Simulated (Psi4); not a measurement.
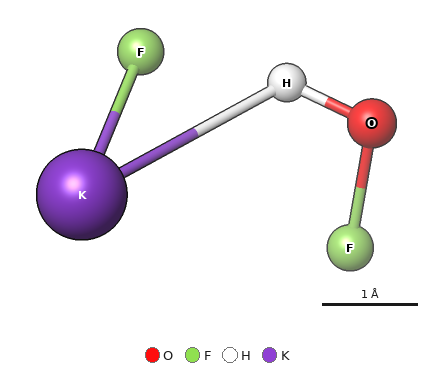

*The structure (ball-and-stick view, seen at a tilt). Sticks mark near contacts.*

# Run report: KHOF2, interaction calculation

The run: interaction calculation of KHOF2. Method and program: B97-3c/def2-mTZVP, RKS (Psi4 1.11).

The run did not end well. The geometry comes from this level: GFN2-xTB.

Input file (job.py):
```python
import psi4

psi4.set_memory(1600000000)
psi4.set_num_threads(1)
psi4.set_output_file('output.dat', False)

mol = psi4.geometry("""
0 1
O      0.433100    -1.264150    -0.057870
F     -0.585430    -1.266430     0.896140
H      0.185050    -0.458300    -0.614400
--
0 1
F     -0.078080     1.042870    -1.017710
K      0.045350     1.946010     0.793850
units angstrom
symmetry c1
no_reorient
no_com
""")

psi4.set_options({
    'reference': 'rks',
    'd_convergence': 1e-16,
    'maxiter': 80,
})

result = psi4.energy("b97-3c", bsse_type='nocp')
print(f'b97-3c energy: {result:.10f} Eh')
for k, v in sorted(psi4.core.scalar_variables().items()):
    print(f'{k:45s} {v:18.10f}')
```

Launch command:
```bash
python job.py
```

Output:
```
Psi4 1.11 release

  //>>>>>>>>>>>>>>>>>>>>>>>>>>>>>>>>>>>//
  //   ManyBody Setup: N-Body Levels 2 //
  //<<<<<<<<<<<<<<<<<<<<<<<<<<<<<<<<<<<//

    Model chemistry "(auto)" (§A):          3
        Number of 1-body computations:      2 (nocp: 2, cp: 0, vmfc_compute: 0)
        Number of 2-body computations:      1 (nocp: 1, cp: 0, vmfc_compute: 0)
```

Outcome:

| quantity | value |
| --- | --- |
| outcome | not converged |
| hardware | 1 thread of AMD EPYC (Zen 5), 24 GiB of memory available, shared host |
| wall time | 7.2 s |
| peak memory | 0.29 GiB |

Some settings of this run were drawn to be unusual or wrong (d_convergence set to 1e-16; maxiter set to 80). The run did not converge: “psi4.driver.p4util.exceptions.SCFConvergenceError: Could not converge SCF iterations in 80 iterations.” Its last values are not results.
